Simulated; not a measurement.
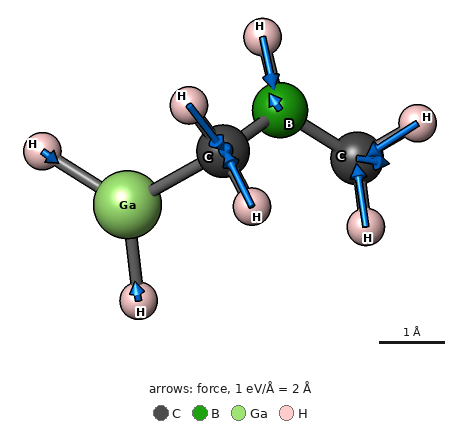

Starting geometry of C₂H₈BGa with the computed forces as blue arrows. Style: ball-and-stick. Shown at a tilt.

The start comes from PBE-D4/def2-SVP.

Method: RKS PBE0-D4/def2-TZVP. (force threshold 0.005 eV/Å; at most 150 steps)

### Is this structure relaxed? If not, where do the atoms go?

It isn't relaxed: the largest force vector, on H atoms, is 0.54 eV/Å. The final displacements have little in common with the starting forces (cosine between the two patterns 0.16). The energy falls by 0.034 eV in 19 accepted moves (20 points after the start). Largest force component: 0.48 eV/Å at the start, 0.0025 eV/Å at the end. The line search rejected the trial step at point 16 of the run, counted from 0. The atom that moves furthest after the best rigid fit is an H atom (0.23 Å). Largest moves by element: H 0.23 Å, C 0.05 Å, Ga 0.02 Å, B 0.02 Å. Among the contacts that change: B–H 1.226 → 1.206 Å, C–H 1.109 → 1.093 Å, B–C 1.540 → 1.527 Å, C–Ga 2.009 → 1.997 Å. The run took 67 s on 4 threads of Arm Neoverse V1, on a shared host.
